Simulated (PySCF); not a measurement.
# HF/3-21G run of SnS (SMILES [S][Sn])

Aim: the energy change on altering one bond length of SnS at HF/3-21G, from 2 runs. Input form: a Python script.

The results are computed with PySCF 2.14.0.

8 further runs of the same task are left out: 5 that didn't finish, 3 set aside as unsound or not needed. Runs told in other sessions of the task aren't counted.

## Step 1: The molecule

The species is SnS (2 atoms), meant as a singlet with charge 0. As SMILES, `[S][Sn]`. The bond length is the measured one.

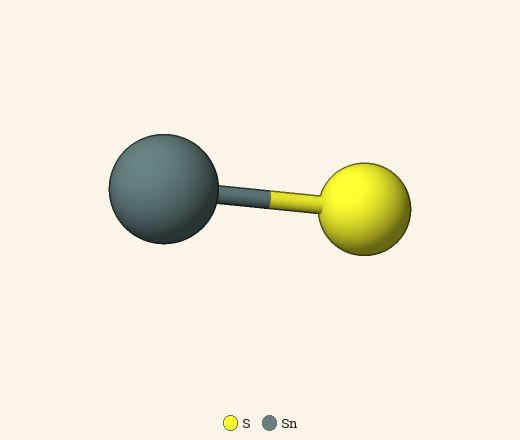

The structure, seen from a chosen angle (sulfur yellow, tin teal).

## Step 2: A single-point energy at HF/3-21G

Contents of input.py:

```python
from pyscf import gto

system = gto.M(
    atom='S 0.000000 0.000000 0.000000; Sn 0.000000 0.000000 2.209026',
    verbose=4,
    charge=0,
    basis='3-21g',
    max_memory=1860,
)

mf = system.RHF()
mf.conv_tol = 1e-10
mf.kernel()
if not mf.converged:
    mf = mf.newton().run(mf.mo_coeff, mf.mo_occ)

e_final = mf.e_tot
print('E(%s) = %.9f' % ('HF', e_final))
```

Command:

```bash
$ OMP_NUM_THREADS=1 python input.py
```

The program printed:

```text
PySCF version 2.14.0

[INPUT] num. atoms = 2
[INPUT] num. electrons = 66
[INPUT] charge = 0
[INPUT] spin (= nelec alpha-beta = 2S) = 0
[INPUT] symmetry False subgroup None
[INPUT] Mole.unit = angstrom
[INPUT] Symbol           X                Y                Z      unit          X                Y                Z       unit  Magmom
[INPUT]  1 S      0.000000000000   0.000000000000   0.000000000000 AA    0.000000000000   0.000000000000   0.000000000000 Bohr   0.0
[INPUT]  2 Sn     0.000000000000   0.000000000000   2.209026000000 AA    0.000000000000   0.000000000000   4.174454142043 Bohr   0.0

nuclear repulsion = 191.641822566145
number of shells = 20
number of NR pGTOs = 108
number of NR cGTOs = 44
basis = 3-21g
ecp = {}

******** <class 'pyscf.scf.hf.RHF'> ********
method = RHF
initial guess = minao
damping factor = 0
level_shift factor = 0
DIIS = <class 'pyscf.scf.diis.CDIIS'>
diis_start_cycle = 1
diis_space = 8
diis_damp = 0
SCF conv_tol = 1e-10
SCF conv_tol_grad = None
SCF max_cycles = 50
direct_scf = True
direct_scf_tol = 1e-13
Set gradient conv threshold to 1e-05
Initial guess from minao.
init E= -6378.4755753066
  HOMO = -0.296533026347873  LUMO = -0.0667101621436827  gap/eV = 6.25380
cycle= 1 E= -6391.82136011312  delta_E= -13.3  |g|= 0.363  |ddm|= 1.78
  HOMO = -0.275449482766067  LUMO = -0.0115828046121162  gap/eV = 7.18018
cycle= 2 E= -6391.82734498156  delta_E= -0.00598  |g|= 0.391  |ddm|= 1.13
  HOMO = -0.344423771965927  LUMO = -0.00463313595752012  gap/eV = 9.24617
cycle= 3 E= -6391.88687716532  delta_E= -0.0595  |g|= 0.0146  |ddm|= 0.553
  HOMO = -0.348340394956877  LUMO = -0.00161209497751415  gap/eV = 9.43496
cycle= 4 E= -6391.88705634043  delta_E= -0.000179  |g|= 0.0036  |ddm|= 0.0593
  HOMO = -0.348302738573736  LUMO = -0.00165177773169823  gap/eV = 9.43285
cycle= 5 E= -6391.88706894938  delta_E= -1.26e-05  |g|= 0.00107  |ddm|= 0.0181
  HOMO = -0.348383748347888  LUMO = -0.00182897888832768  gap/eV = 9.43024
cycle= 6 E= -6391.88706983195  delta_E= -8.83e-07  |g|= 0.00036  |ddm|= 0.00334
  HOMO = -0.348304993836925  LUMO = -0.00181141069169407  gap/eV = 9.42857
cycle= 7 E= -6391.88707003844  delta_E= -2.06e-07  |g|= 9.86e-05  |ddm|= 0.00199
  HOMO = -0.348279044032086  LUMO = -0.00181642551057885  gap/eV = 9.42773
cycle= 8 E= -6391.88707005528  delta_E= -1.68e-08  |g|= 8.69e-06  |ddm|= 0.000737
  HOMO = -0.348278493384969  LUMO = -0.00181502880382769  gap/eV = 9.42775
cycle= 9 E= -6391.88707005534  delta_E= -6.55e-11  |g|= 1e-06  |ddm|= 5.33e-05
  HOMO = -0.348278461769519  LUMO = -0.00181514724231583  gap/eV = 9.42775
Extra cycle  E= -6391.88707005535  delta_E= -1e-11  |g|= 4.13e-07  |ddm|= 4.01e-06
converged SCF energy = -6391.88707005535
E(HF) = -6391.887070055
```

It took 0.99 s on 1 thread of Arm Neoverse V1, shared host; peak memory 0.12 GiB.

## Step 3: The distorted shape at the same level

Contents of input.py:

```python
from pyscf import gto, scf

system = gto.Mole()
system.atom = [
    ('S', (0.000000, 0.000000, -2.650874)),
    ('Sn', (0.000000, 0.000000, 2.209026)),
]
system.basis = '3-21g'
system.verbose = 4
system.max_memory = 1860
system.charge = 0
system.spin = 0
system.build()

calc0 = scf.RHF(system)
calc0.conv_tol = 1e-10
calc0.kernel()
if not calc0.converged:
    calc0 = calc0.newton().run(calc0.mo_coeff, calc0.mo_occ)

etot = calc0.e_tot
print('Final energy', etot)
```

Command:

```bash
$ OMP_NUM_THREADS=1 python input.py
```

The program printed:

```text
PySCF version 2.14.0

[INPUT] num. atoms = 2
[INPUT] num. electrons = 66
[INPUT] charge = 0
[INPUT] spin (= nelec alpha-beta = 2S) = 0
[INPUT] symmetry False subgroup None
[INPUT] Mole.unit = angstrom
[INPUT] Symbol           X                Y                Z      unit          X                Y                Z       unit  Magmom
[INPUT]  1 S      0.000000000000   0.000000000000  -2.650874000000 AA    0.000000000000   0.000000000000  -5.009425850730 Bohr   0.0
[INPUT]  2 Sn     0.000000000000   0.000000000000   2.209026000000 AA    0.000000000000   0.000000000000   4.174454142043 Bohr   0.0

nuclear repulsion = 87.1091521916089
number of shells = 20
number of NR pGTOs = 108
number of NR cGTOs = 44
basis = 3-21g
ecp = {}

******** <class 'pyscf.scf.hf.RHF'> ********
method = RHF
initial guess = minao
damping factor = 0
level_shift factor = 0
DIIS = <class 'pyscf.scf.diis.CDIIS'>
diis_start_cycle = 1
diis_space = 8
diis_damp = 0
SCF conv_tol = 1e-10
SCF conv_tol_grad = None
SCF max_cycles = 50
direct_scf = True
direct_scf_tol = 1e-13
Set gradient conv threshold to 1e-05
[... 1 set-up line as earlier in the session ...]
init E= -6377.87309591364
  HOMO = -0.296287323983294  LUMO = -0.0917496553327864  gap/eV = 5.56575
cycle= 1 E= -6391.12367687673  delta_E= -13.3  |g|= 0.601  |ddm|= 1.33
  HOMO = -0.275516206187127  LUMO = 0.0411386927982995  gap/eV = 8.61662
cycle= 2 E= -6387.03436464081  delta_E= 4.09  |g|= 1.44  |ddm|= 3.98
  HOMO = -0.165610353492783  LUMO = -0.1155434292694  gap/eV = 1.36239
cycle= 3 E= -6391.29324374263  delta_E= -4.26  |g|= 0.426  |ddm|=  3.9
  HOMO = -0.15558370473458  LUMO = -0.138579249714193  gap/eV = 0.46271
cycle= 4 E= -6390.6381308957  delta_E= 0.655  |g|= 1.52  |ddm|= 2.47
  HOMO = -0.172432495371177  LUMO = -0.133217110724917  gap/eV = 1.06710
cycle= 5 E= -6390.0058578364  delta_E= 0.632  |g|= 1.85  |ddm|= 0.44
  HOMO = -0.19433674727555  LUMO = -0.110801940444396  gap/eV = 2.27310
cycle= 6 E= -6391.46424860084  delta_E= -1.46  |g|= 0.553  |ddm|= 1.45
  HOMO = -0.204556625493995  LUMO = -0.0962717602238875  gap/eV = 2.94658
cycle= 7 E= -6391.61436403356  delta_E= -0.15  |g|= 0.271  |ddm|= 0.687
  HOMO = -0.258252652692367  LUMO = -0.00722871989932952  gap/eV = 6.83071
cycle= 8 E= -6391.68904212421  delta_E= -0.0747  |g|= 0.0743  |ddm|= 1.21
  HOMO = -0.239049185893512  LUMO = -0.0177478951485384  gap/eV = 6.02191
cycle= 9 E= -6391.68893107895  delta_E= 0.000111  |g|= 0.0691  |ddm|= 0.0472
  HOMO = -0.2317250670579  LUMO = -0.020823911719714  gap/eV = 5.73891
cycle= 10 E= -6391.69039479355  delta_E= -0.00146  |g|= 0.061  |ddm|= 0.0491
  HOMO = -0.231142867699097  LUMO = -0.0204341195025377  gap/eV = 5.73368
cycle= 11 E= -6391.69222268642  delta_E= -0.00183  |g|= 0.048  |ddm|= 0.0618
  HOMO = -0.224194155749176  LUMO = -0.0372241214555844  gap/eV = 5.08771
cycle= 12 E= -6391.69529218313  delta_E= -0.00307  |g|= 0.00295  |ddm|= 0.215
  HOMO = -0.222965995041279  LUMO = -0.0396262136426315  gap/eV = 4.98893
cycle= 13 E= -6391.69532512616  delta_E= -3.29e-05  |g|= 0.00124  |ddm|= 0.0187
  HOMO = -0.223274803514193  LUMO = -0.0393248259739084  gap/eV = 5.00553
cycle= 14 E= -6391.69533150578  delta_E= -6.38e-06  |g|= 0.000431  |ddm|= 0.00893
  HOMO = -0.223203796532816  LUMO = -0.0395280524883782  gap/eV = 4.99807
cycle= 15 E= -6391.69533228103  delta_E= -7.75e-07  |g|= 3.31e-05  |ddm|= 0.00402
  HOMO = -0.223215618981302  LUMO = -0.0395006389181644  gap/eV = 4.99914
cycle= 16 E= -6391.69533228582  delta_E= -4.79e-09  |g|= 4.32e-06  |ddm|= 0.000325
  HOMO = -0.223217908633835  LUMO = -0.0394984384937407  gap/eV = 4.99926
cycle= 17 E= -6391.69533228588  delta_E= -6.28e-11  |g|= 6.97e-07  |ddm|= 3.95e-05
  HOMO = -0.223218024605006  LUMO = -0.0394980816154363  gap/eV = 4.99927
Extra cycle  E= -6391.69533228588  delta_E= 9.09e-13  |g|= 3.45e-07  |ddm|= 3.66e-06
converged SCF energy = -6391.69533228588
Final energy -6391.695332285879
```

Run time: 0.99 s. Hardware: 1 thread of Arm Neoverse V1, shared host; peak memory 0.12 GiB.

## Step 4: Summary of results

At HF/3-21G:

```
                                                          quantity           value
                                         first shape: total energy  -6391.88707 Eh
                                        first shape: dipole moment          4.79 D
                                          first shape: HOMO energy        -9.48 eV
                                          first shape: LUMO energy        -0.05 eV
                                        first shape: HOMO–LUMO gap         9.43 eV
                                     distorted shape: total energy  -6391.69533 Eh
                                    distorted shape: dipole moment          2.07 D
                                      distorted shape: HOMO energy        -6.07 eV
                                      distorted shape: LUMO energy        -1.07 eV
                                    distorted shape: HOMO–LUMO gap         5.00 eV
energy change with the S1–Sn2 bond stretched from 2.209 to 4.860 Å        5.217 eV
```

What this shows: One bond (distorted shape) is far stretched, which a spin-restricted single reference describes badly; a broken-symmetry solution may lie lower. With the S1–Sn2 bond stretched from 2.209 to 4.860 Å the energy rises by 5.22 eV (503 kJ/mol). The first shape isn't relaxed at this level, so the change isn't measured from a minimum. A restricted reference can't describe the breaking bond well at this length. Relativity is left out (first shape) although the molecule holds a heavy atom. Relativity is left out (distorted shape) although the molecule holds a heavy atom.
